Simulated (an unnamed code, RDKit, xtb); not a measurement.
# Isomers of C4H11OP, a sample narrowed down

Which of a sample of isomers of C4H11OP is the most stable in the gas at 298.15 K, and what are its properties? The sample is small against all isomers, and the most stable one of this formula need not be in it.

The funnel: GFN2-xTB relaxations, single points with a density functional, relaxations at PBE-D3(BJ)/def2-SVP, harmonic vibrations (at GFN2-xTB), and a last energy at a higher level. All values are calculated.

## 1. Candidates

Isomers were taken from a list of plausible structures; this is a sample, not all of them. That gives 7 candidates.

```
label           SMILES     spin
 c042       COCC[P@H]C  singlet
 c103      CCP(C)(C)=O  singlet
 c124       C[P@H]CCCO  singlet
 c392       CC[P@H]COC  singlet
 c437      CC[P@](C)CO  singlet
 c881    CCC[P@H](C)=O  singlet
 c944  CC(C)[P@H](C)=O  singlet
```

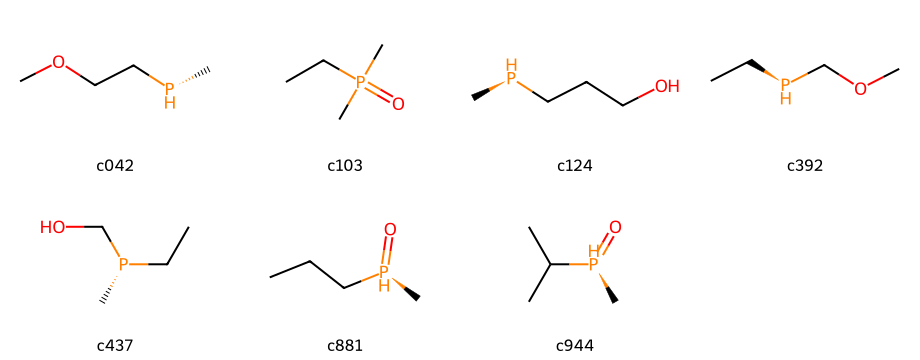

Structural formulas of the candidates.

Candidates are built by distance geometry, with a force field where one applies, in up to four conformers (letters a to d).

## 2. Cheap relaxation of all starts

All 24 starts are relaxed the same way. One of them, c437a (taken from a list of plausible isomers, embedded by distance geometry and MMFF94), in full:

Input file start.xyz:

```xyz
17
c437a
C      1.560056    -1.496775     1.836230
C      0.226282    -0.831211     1.734132
C      0.992318     1.178030    -0.131536
C     -1.730576     0.572166     0.246195
O     -2.779041    -0.320605     0.516980
P     -0.083045    -0.278566    -0.024467
H      1.627990    -2.383461     1.222171
H      1.726503    -1.877444     2.887034
H      2.411018    -0.875247     1.639233
H     -0.551521    -1.491295     2.010330
H      0.192182     0.066395     2.428303
H      2.057713     0.853272    -0.162251
H      0.863980     1.858495     0.741589
H      0.780722     1.763667    -1.037802
H     -1.972598     1.144076    -0.671310
H     -1.668745     1.246244     1.067519
H     -2.605525    -1.135519    -0.010923
```

On the command line:

```sh
$ xtb start.xyz --gfn 2 --opt
```

The log of the run (excerpt; [...] marks lines left out):

```text
* xtb version 6.7.1
[...]
          :  # basis functions                  41          :
[...]
          :  # electrons                        38          :
[...]
          :  Hamiltonian                  GFN2-xTB          :
[...]
          :  net charge                          0          :
          :  unpaired electrons                  0          :
[...]
   *** convergence criteria satisfied after 10 iterations ***
[...]
   *** GEOMETRY OPTIMIZATION CONVERGED AFTER 10 ITERATIONS ***
[...]
   *** convergence criteria satisfied after 3 iterations ***
[...]
         ::                     SUMMARY                     ::
         :::::::::::::::::::::::::::::::::::::::::::::::::::::
         :: total energy             -20.738888720609 Eh    ::
         :: gradient norm              0.000450936361 Eh/a0 ::
         :: HOMO-LUMO gap              5.721528101971 eV    ::
         ::.................................................::
         :: SCC energy               -20.970107015582 Eh    ::
         :: -> isotropic ES            0.027099111096 Eh    ::
         :: -> anisotropic ES          0.002529757948 Eh    ::
         :: -> anisotropic XC          0.008884513083 Eh    ::
         :: -> dispersion             -0.010787164164 Eh    ::
         :: repulsion energy           0.231218294973 Eh    ::
         :: add. restraining           0.000000000000 Eh    ::
         :: total charge              -0.000000000000 e     ::
         :::::::::::::::::::::::::::::::::::::::::::::::::::::
[...]
        19        2.0000           -0.3753232             -10.2131 (HOMO)
        20                         -0.1650609              -4.4915 (LUMO)
[...]
     #   Z          covCN         q      C6AA      α(0)
     1   6          3.811    -0.100    22.389     6.735
     2   6          3.748    -0.050    21.542     6.620
     3   6          3.699    -0.103    22.644     6.806
     4   6          3.621     0.074    19.785     6.413
     5   8          1.678    -0.434    21.508     6.261
     6  15          2.864    -0.112   165.434    23.114
     7   1          0.925     0.041     2.433     2.439
     8   1          0.925     0.035     2.514     2.480
     9   1          0.925     0.035     2.510     2.477
    10   1          0.926     0.052     2.295     2.369
    11   1          0.925     0.045     2.384     2.414
    12   1          0.926     0.051     2.309     2.376
    13   1          0.925     0.054     2.274     2.358
    14   1          0.926     0.048     2.347     2.396
[...]
     #   Z sym  total        # sym  WBO       # sym  WBO       # sym  WBO
 ---------------------------------------------------------------------------
     1   6      3.997 --     2      1.018     9      0.985     7      0.985
                             8      0.984
     2   6      3.996 --     6      1.035     1      1.018    10      0.957
                            11      0.952
     3   6      3.995 --     6      1.063    12      0.968    14      0.966
                            13      0.958
     4   6      3.948 --     5      1.005     6      0.994    15      0.958
                            16      0.955
     5   8      1.988 --     4      1.005    17      0.900
     6  15      3.353 --     3      1.063     2      1.035     4      0.994
     7   1      0.998 --     1      0.985
     8   1      0.999 --     1      0.984
     9   1      0.999 --     1      0.985
[...]
molecular dipole:
                 x           y           z       tot (Debye)
 q only:        0.412       0.112      -0.156
   full:        0.439       0.366      -0.058       1.461
molecular quadrupole (traceless):
[...]
          | TOTAL ENERGY              -20.738888720609 Eh   |
          | GRADIENT NORM               0.000450936361 Eh/α |
          | HOMO-LUMO GAP               5.721528101971 eV   |
           -------------------------------------------------
[...]
```

## 3. The minima found

24 of the 24 relaxations converged. 24 distinct structures remain, the lowest 22 here:

```
label  start     SMILES after     spin  energy (kcal/mol)
c944a  drawn  CC(C)[P@H](C)=O  singlet                0.0
c944b  drawn  CC(C)[P@H](C)=O  singlet                0.2
c881a  drawn    CCC[P@H](C)=O  singlet                0.5
c103a  drawn      CCP(C)(C)=O  singlet                0.7
c103b  drawn      CCP(C)(C)=O  singlet                0.8
c881c  drawn    CCC[P@H](C)=O  singlet                1.2
c881b  drawn    CCC[P@H](C)=O  singlet                1.5
c881d  drawn    CCC[P@H](C)=O  singlet                2.3
c124d  drawn       C[P@H]CCCO  singlet               44.3
c124c  drawn       C[P@H]CCCO  singlet               45.3
c124b  drawn       C[P@H]CCCO  singlet               45.5
c437a  drawn      CC[P@](C)CO  singlet               45.7
c437d  drawn      CC[P@](C)CO  singlet               46.0
c042a  drawn       COCC[P@H]C  singlet               46.5
c042b  drawn       COCC[P@H]C  singlet               46.6
c437c  drawn      CC[P@](C)CO  singlet               46.8
c437b  drawn      CC[P@](C)CO  singlet               47.1
c124a  drawn       C[P@H]CCCO  singlet               47.1
c392c  drawn       CC[P@H]COC  singlet               47.3
c392a  drawn       CC[P@H]COC  singlet               47.8
c042d  drawn       COCC[P@H]C  singlet               47.8
c392d  drawn       CC[P@H]COC  singlet               48.2
```

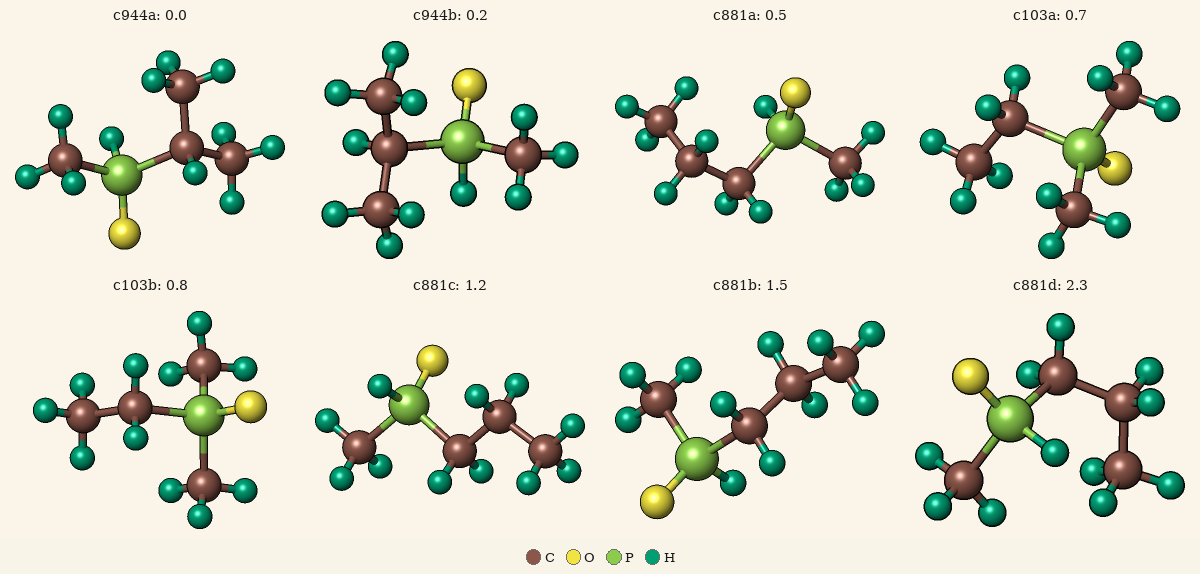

The 8 lowest minima that did not fall apart, with their GFN2-xTB energies in kcal/mol.

## 4. Screening with a density functional

A choice of the minima (the low ones first, few conformers of a pattern, up to a cap) and the lowest that fell apart get a single point at r2SCAN-D4/def2-SVP on the tight-binding geometry, and one at HF/STO-3G for comparison. The lowest singlets are also tried as triplets at the same geometry (label ending in t). Within 30 kcal/mol but not screened, among others: c881b, c881d. The first, c944a:

Input file input.yaml:

```yaml
crystal:
  periodic: [false, false, false]
  atoms:
    - {symbol: C, position_ang: [-0.723652, 1.563772, 0.099512]}
    - {symbol: C, position_ang: [0.249625, 0.396495, 0.151402]}
    - {symbol: C, position_ang: [1.630726, 0.821547, 0.635836]}
    - {symbol: C, position_ang: [-1.136515, -0.848343, -2.169811]}
    - {symbol: O, position_ang: [1.456940, -1.494799, -1.497808]}
    - {symbol: P, position_ang: [0.497953, -0.387649, -1.496203]}
    - {symbol: H, position_ang: [-0.414074, 2.279955, -0.659547]}
    - {symbol: H, position_ang: [-0.746734, 2.074723, 1.060482]}
    - {symbol: H, position_ang: [-1.731695, 1.227423, -0.130241]}
    - {symbol: H, position_ang: [-0.136630, -0.393032, 0.809000]}
    - {symbol: H, position_ang: [2.308865, -0.029471, 0.608287]}
    - {symbol: H, position_ang: [1.588412, 1.205274, 1.653774]}
    - {symbol: H, position_ang: [2.032641, 1.599419, -0.013121]}
    - {symbol: H, position_ang: [0.884549, 0.692234, -2.296561]}
    - {symbol: H, position_ang: [-1.804174, 0.000468, -2.273162]}
    - {symbol: H, position_ang: [-1.574376, -1.595406, -1.507828]}
    - {symbol: H, position_ang: [-0.965256, -1.308078, -3.142039]}
basis:
  gaussian:
    orbitals: def2-SVP
hamiltonian:
  xc: {name: r2SCAN}
  dispersion: d4
scf:
  lower_state_search: off
```

On the command line:

```sh
$ dft run input.yaml --threads 4 --pin off --max-ram 7830MiB --events-out events.jsonl --progress --plain --runs-dir runs
```

The log of the run (excerpt; [...] marks lines left out):

```text
Warning: RAYON_NUM_THREADS=4 ignored (pool sized by the plan → 4); use --threads N
Functional definition: r2SCAN
  name "r2SCAN"
[...]
1620 factors; their error is unknown
[...]
mean field -15651.85166759 eV, -575.1949395778 hartree, gradient 8.8e-6 eV, S^2 0.000000; 0 other end points of the search recorded, 0 dependent functions left out
reference -15651.85167834 eV, -575.1949399730 hartree; 29, 29 occupied and 114, 114 virtual orbitals, 1620 factors
Total energy: -15651.95780110 eV, -575.1988399122 hartree
Checks for a lower state left out: stability, starts, cluster_reference, orbital_swaps, neighbouring_geometries, increment
```

Wall time 1.9 s (4 threads of Arm Neoverse V1, shared host); peak memory 0.19 GiB.

Relative energies in kcal/mol, each column from its lowest structure that stays in one piece:

```
 label           SMILES     spin  GFN2-xTB  HF/STO-3G  r2SCAN-D4/def2-SVP
 c103a      CCP(C)(C)=O  singlet       0.7        0.0                 0.0
 c103b      CCP(C)(C)=O  singlet       0.8        1.2                 0.7
 c944b  CC(C)[P@H](C)=O  singlet       0.2       12.2                10.3
 c944a  CC(C)[P@H](C)=O  singlet       0.0       11.9                10.3
 c881c    CCC[P@H](C)=O  singlet       1.2       10.5                10.8
 c881a    CCC[P@H](C)=O  singlet       0.5       12.0                10.9
c103at      CCP(C)(C)=O  triplet         –          –               166.3
c944bt  CC(C)[P@H](C)=O  triplet         –          –               176.2
```

## 5. Third filter: density-functional geometries

3 candidates are relaxed at PBE-D3(BJ)/def2-SVP (chosen among the lowest in one piece, one conformer a pattern). The first, c103a:

Input file input.yaml:

```yaml
basis:
  gaussian:
    orbitals: def2-SVP
crystal:
  periodic: [false, false, false]
  atoms:
    - {symbol: C, position_ang: [0.274078, -0.353013, 2.405545]}
    - {symbol: C, position_ang: [0.205598, 0.677975, 1.290641]}
    - {symbol: C, position_ang: [-0.143889, 1.177875, -1.558856]}
    - {symbol: C, position_ang: [1.603824, -0.981536, -0.694791]}
    - {symbol: O, position_ang: [-1.136124, -1.111284, -0.358727]}
    - {symbol: P, position_ang: [-0.003896, -0.177090, -0.330075]}
    - {symbol: H, position_ang: [1.197346, -0.926201, 2.347399]}
    - {symbol: H, position_ang: [0.226222, 0.123557, 3.382639]}
    - {symbol: H, position_ang: [-0.562799, -1.042195, 2.309924]}
    - {symbol: H, position_ang: [-0.676622, 1.311236, 1.417321]}
    - {symbol: H, position_ang: [1.090207, 1.314989, 1.277674]}
    - {symbol: H, position_ang: [-0.211085, 0.726623, -2.546864]}
    - {symbol: H, position_ang: [0.699571, 1.859760, -1.519196]}
    - {symbol: H, position_ang: [-1.068324, 1.717130, -1.362104]}
    - {symbol: H, position_ang: [1.549734, -1.383821, -1.704683]}
    - {symbol: H, position_ang: [1.732686, -1.810679, -0.002671]}
    - {symbol: H, position_ang: [2.438276, -0.292517, -0.613967]}
hamiltonian:
  xc: pbe
  dispersion: d3bj
scf:
  lower_state_search: "off"
relax:
  f_tol: 0.006
```

On the command line:

```sh
$ dft run input.yaml --threads 4 --pin off --max-ram 7830MiB --events-out events.jsonl --progress --plain --runs-dir runs
```

The log of the run (excerpt; [...] marks lines left out):

```text
Warning: RAYON_NUM_THREADS=4 ignored (pool sized by the plan → 4); use --threads N
[...]
Functional definition: PBE
  name "PBE"
[...]
1620 factors; their error is unknown
[...]
mean field -15643.88643735 eV, -574.9022227656 hartree, gradient 6.1e-6 eV, S^2 0.000000; 0 other end points of the search recorded, 0 dependent functions left out
[...]
reference -15643.88647411 eV, -574.9022241165 hartree; 29, 29 occupied and 114, 114 virtual orbitals, 1620 factors
relax step   1: F+E_penalty+E_count = -15644.31518954 eV  Δ(F+E_penalty+E_count) = +0.000e0 eV  max|allowed force component| = 2.324e0 eV/Å  Δτ_max = 0.0000 Å  (19 SCF iters, accepted)
[...]
relax step   3: F+E_penalty+E_count = -15644.47262672 eV  Δ(F+E_penalty+E_count) = -2.411e-2 eV  max|allowed force component| = 1.734e-1 eV/Å  Δτ_max = 0.0348 Å  (21 SCF iters, accepted)
[...]
Atom 8 at    -0.648063    -1.019148     2.369077 Å, force     0.000434     0.000242    -0.000074 eV/Å
Atom 9 at    -0.634381     1.342589     1.383111 Å, force     0.000606    -0.000168     0.000381 eV/Å
Atom 10 at     1.146672     1.272792     1.257166 Å, force    -0.000159    -0.000450    -0.000439 eV/Å
Atom 11 at    -0.203566     0.752199    -2.573251 Å, force     0.000036     0.000320     0.000052 eV/Å
Atom 12 at     0.699593     1.887787    -1.491481 Å, force    -0.000224    -0.000092    -0.000030 eV/Å
Atom 13 at    -1.097963     1.721405    -1.355447 Å, force    -0.000069    -0.000701     0.000374 eV/Å
Atom 14 at     1.547365    -1.449002    -1.720775 Å, force     0.000488     0.000519     0.000890 eV/Å
Atom 15 at     1.826510    -1.750330     0.024005 Å, force    -0.000425     0.000677    -0.000934 eV/Å
Atom 16 at     2.447607    -0.227640    -0.732222 Å, force    -0.001019    -0.000654     0.000162 eV/Å
Dipole moment:     0.598951     0.508050     0.016300 e Å
Checks for a lower state left out: stability, starts, cluster_reference, orbital_swaps, neighbouring_geometries, increment
```

It took 12 s on 4 threads of Arm Neoverse V1, shared host; peak memory 0.19 GiB.

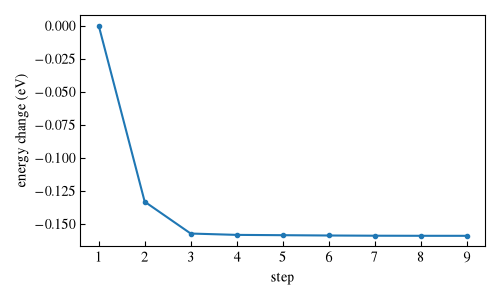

Energy along the run, all evaluated steps.

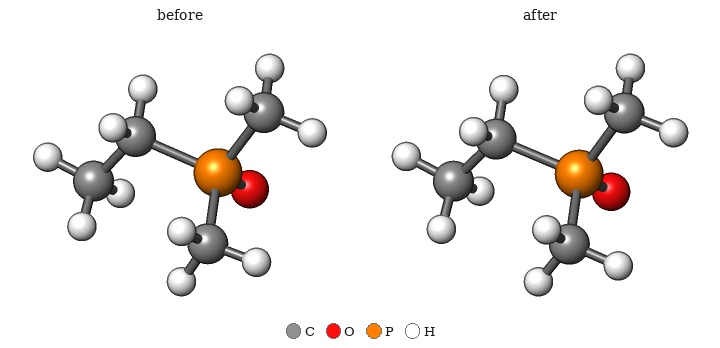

Before and after, at one scale.

After the run. Bond lengths: C1–C2 1.530 Å, C2–P6 1.847 Å, C3–P6 1.835 Å, C4–P6 1.837 Å, O5–P6 1.516 Å, C1–H7 1.109 Å, C1–H8 1.108 Å, C1–H9 1.108 Å, C2–H10 1.111 Å, C2–H11 1.111 Å, C3–H12 1.108 Å, C3–H13 1.108 Å, C3–H14 1.108 Å, C4–H15 1.108 Å, C4–H16 1.107 Å, C4–H17 1.108 Å. Some angles: C1–C2–P6 111.5°, C2–P6–C3 104.6°, C2–P6–C4 105.4°, C2–P6–O5 113.2°, C3–P6–C4 104.4°, C3–P6–O5 114.5°, C4–P6–O5 113.8°, C1–C2–H10 110.5°, C1–C2–H11 112.5°, P6–C2–H10 105.3°.

## 6. The relaxed candidates

```
label     spin  r2SCAN-D4/def2-SVP (kcal/mol)  PBE-D3(BJ)/def2-SVP, relaxed (kcal/mol)  time
c103a  singlet                            0.0                                      0.0  12 s
c944b  singlet                           10.3                                      8.9  12 s
c881c  singlet                           10.8                                      9.6  10 s
```

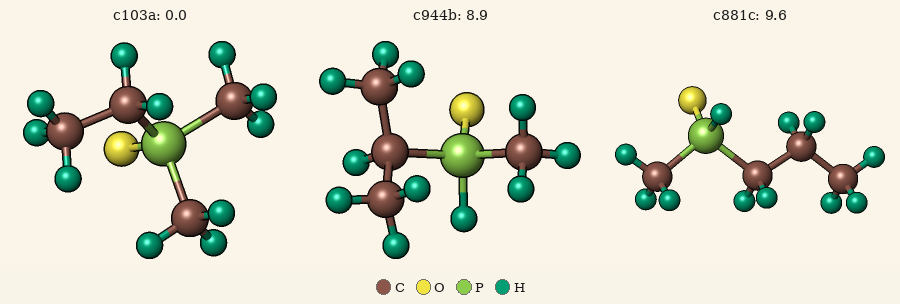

The relaxed structures, with energies at PBE-D3(BJ)/def2-SVP in kcal/mol.

## 7. Vibrations and thermal terms

The lowest few in one piece go on as finalists. In this search the thermal terms come from GFN2-xTB at its own nearest minimum. The first, c103a:

Input file start.xyz:

```xyz
17
c103a
C      0.238523    -0.358032     2.438380
C      0.227752     0.648196     1.285356
C     -0.151720     1.180844    -1.553268
C      1.619340    -0.963879    -0.727634
O     -1.163457    -1.166231    -0.353855
P     -0.002877    -0.191128    -0.343777
H      1.140699    -1.002960     2.412418
H      0.222772     0.153347     3.421407
H     -0.648063    -1.019148     2.369077
H     -0.634381     1.342589     1.383111
H      1.146672     1.272792     1.257166
H     -0.203566     0.752199    -2.573251
H      0.699593     1.887787    -1.491481
H     -1.097963     1.721405    -1.355447
H      1.547365    -1.449002    -1.720775
H      1.826510    -1.750330     0.024005
H      2.447607    -0.227640    -0.732222
```

On the command line:

```sh
$ xtb start.xyz --gfn 2 --ohess tight
```

The log of the run (excerpt; [...] marks lines left out):

```text
* xtb version 6.7.1
[...]
          :  # basis functions                  41          :
[...]
          :  # electrons                        38          :
[...]
          :  Hamiltonian                  GFN2-xTB          :
[...]
          :  net charge                          0          :
          :  unpaired electrons                  0          :
[...]
   *** convergence criteria satisfied after 11 iterations ***
[...]
   *** GEOMETRY OPTIMIZATION CONVERGED AFTER 13 ITERATIONS ***
[...]
   *** convergence criteria satisfied after 3 iterations ***
[...]
         ::                     SUMMARY                     ::
         :::::::::::::::::::::::::::::::::::::::::::::::::::::
         :: total energy             -20.810526964986 Eh    ::
         :: gradient norm              0.000201621169 Eh/a0 ::
         :: HOMO-LUMO gap              8.737543599199 eV    ::
         ::.................................................::
         :: SCC energy               -21.073193964910 Eh    ::
         :: -> isotropic ES            0.036698790495 Eh    ::
         :: -> anisotropic ES          0.005864961474 Eh    ::
         :: -> anisotropic XC          0.010847368273 Eh    ::
         :: -> dispersion             -0.011222511850 Eh    ::
         :: repulsion energy           0.262666999925 Eh    ::
         :: add. restraining           0.000000000000 Eh    ::
         :: total charge               0.000000000000 e     ::
         :::::::::::::::::::::::::::::::::::::::::::::::::::::
[...]
        19        2.0000           -0.4052800             -11.0282 (HOMO)
        20                         -0.0841812              -2.2907 (LUMO)
[...]
molecular dipole:
                 x           y           z       tot (Debye)
 q only:        1.120       0.845       0.069
   full:        1.396       1.091       0.044       4.504
molecular quadrupole (traceless):
[...]
          | TOTAL ENERGY              -20.810526964986 Eh   |
          | TOTAL ENTHALPY            -20.657897818675 Eh   |
          | TOTAL FREE ENERGY         -20.701252462034 Eh   |
          | GRADIENT NORM               0.000201636977 Eh/α |
[...]
```

## 8. Zero-point energy and free-energy terms

As xtb prints them, at 298.15 K, with its own treatment of low modes:

```
label           SMILES     spin  lowest mode (cm⁻¹)  zero-point (kcal/mol)  G − E (kcal/mol)
c103a      CCP(C)(C)=O  singlet                  64                   89.4              68.6
c944b  CC(C)[P@H](C)=O  singlet                  53                   89.5              68.9
c881c    CCC[P@H](C)=O  singlet                  76                   89.6              68.7
```

## 9. Last filter: a higher level

Single points at CCSD(T)/def2-SVP + MP2/def2-TZVPP - MP2/def2-SVP on the refined geometries decide the order.

c103a, CCSD(T)/def2-SVP:

Input file input.yaml:

```yaml
crystal:
  periodic: [false, false, false]
  atoms:
    - symbol: C
      position_ang: [0.238523, -0.358032, 2.438380]
    - symbol: C
      position_ang: [0.227752, 0.648196, 1.285356]
    - symbol: C
      position_ang: [-0.151720, 1.180844, -1.553268]
    - symbol: C
      position_ang: [1.619340, -0.963879, -0.727634]
    - symbol: O
      position_ang: [-1.163457, -1.166231, -0.353855]
    - symbol: P
      position_ang: [-0.002877, -0.191128, -0.343777]
    - symbol: H
      position_ang: [1.140699, -1.002960, 2.412418]
    - symbol: H
      position_ang: [0.222772, 0.153347, 3.421407]
    - symbol: H
      position_ang: [-0.648063, -1.019148, 2.369077]
    - symbol: H
      position_ang: [-0.634381, 1.342589, 1.383111]
    - symbol: H
      position_ang: [1.146672, 1.272792, 1.257166]
    - symbol: H
      position_ang: [-0.203566, 0.752199, -2.573251]
    - symbol: H
      position_ang: [0.699593, 1.887787, -1.491481]
    - symbol: H
      position_ang: [-1.097963, 1.721405, -1.355447]
    - symbol: H
      position_ang: [1.547365, -1.449002, -1.720775]
    - symbol: H
      position_ang: [1.826510, -1.750330, 0.024005]
    - symbol: H
      position_ang: [2.447607, -0.227640, -0.732222]
basis:
  gaussian:
    orbitals: def2-SVP
correlation:
  method: ccsd_t
  frozen_orbitals: {P: 5, H: 0, C: 1, O: 1}
```

On the command line:

```sh
$ dft run input.yaml --threads 4 --pin off --max-ram 7830MiB --events-out events.jsonl --progress --plain --runs-dir runs
```

The log of the run (excerpt; [...] marks lines left out):

```text
Warning: RAYON_NUM_THREADS=4 ignored (pool sized by the plan → 4); use --threads N
Functional definition: HF
  name "HF"
[...]
1450 factors; integrals over basis functions are off by at most 1.1e-3 eV
[...]
mean field -15598.21856982 eV, -573.2239595885 hartree, gradient 2.2e-6 eV, S^2 0.000000; 0 other end points of the search recorded, 0 dependent functions left out
10 core orbitals not correlated: weight in the atoms' cores, before any rotation towards them, 1.000 or more for the frozen orbitals, at most 0.000 for the correlated occupied ones
reference -15598.21856982 eV, -573.2239595885 hartree; 19, 19 occupied and 114, 114 virtual orbitals, 1450 factors
second order -24.29003375 eV of doubles, -0.00000000 eV of singles
cycle   1  -25.34412393 eV  change    -1.1e0 eV  update   1.2e-1
[...]
cycle   9  -26.17364089 eV  change   -1.1e-6 eV  update   2.5e-5
perturbative correction -0.79564838 eV, -0.0292395387 hartree
Total energy: -15625.18785908 eV, -574.2150626885 hartree
```

It took 25 s on 4 threads of Arm Neoverse V1, shared host; peak memory 1.2 GiB.

(Continued in part 2 of 2.)
